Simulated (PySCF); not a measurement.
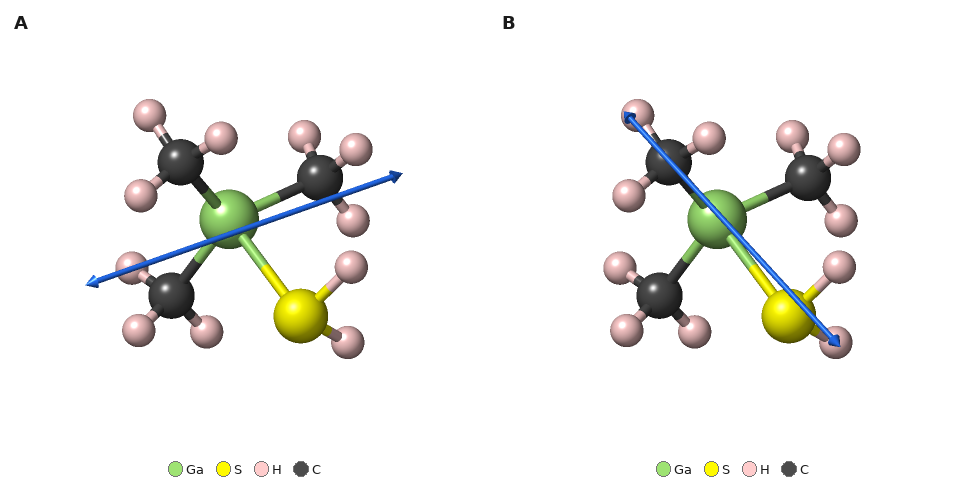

The double arrows show the directions of two transition dipoles from the ground state (lengths mean nothing). Computed geometry: PBE0-D3(BJ)/def2-SVP optimisation. No frequency run is at hand to confirm it as a minimum. Properties computed with TDDFT ωB97X-D/def2-SVPD, vertical, gas phase, core orbitals frozen in the response (PySCF 2.14.0).

Question: One belongs to singlet state 1 and one to singlet state 8. Which is which?

Answer: A: state 1, 6.40 eV (194 nm), oscillator strength 0.038, mainly HOMO → LUMO (weight 0.74).
B: state 8, 6.96 eV (178 nm), oscillator strength 0.068, mainly HOMO−2 → LUMO (weight 0.83).

Run time: the TDDFT wB97X-D/def2-SVPD run behind this (16 atoms in its input) took 34 s (wall time) on one thread of AMD EPYC 9R45, with a peak memory of 0.98 GiB. The host was shared, so the time is rough.
